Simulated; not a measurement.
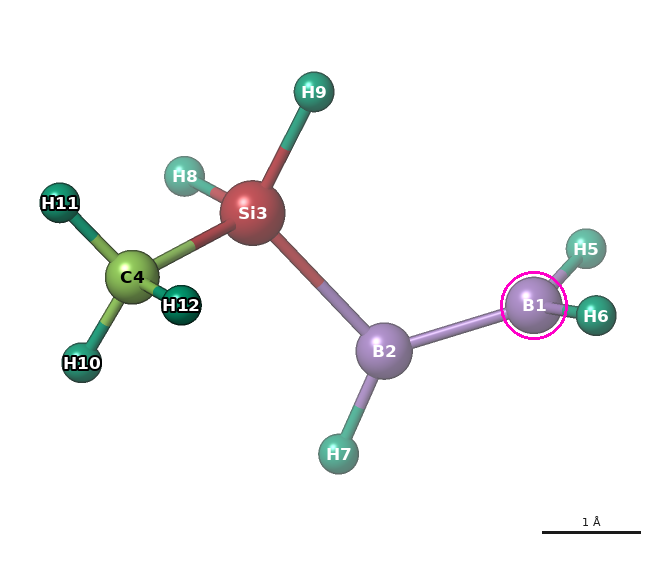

Orthographic view. Atoms fade into the background with distance from the viewer. Computed geometry: PBE0-D4/def2-TZVP optimisation.

Which atoms are bonded to the circled atom?

The circled atom is B1; it is bonded to B2, H5, H6.

Which two atoms are farthest apart in space?

H5 and H11, 6.14 Å.

What is the shortest path along bonds from the circled atom to H12?

B1–B2–Si3–C4–H12, 4 bonds; through space the two are 4.49 Å apart.

Which atom is nearest the viewer?

H12, 2.0 Å in front of the mean position.

Timing: the PBE0-D4/def2-TZVP relaxation behind this (12 atoms in its input) needed 1.8 min of wall time on 2 threads of Arm Neoverse V1. The host was shared, and the program was a development build.
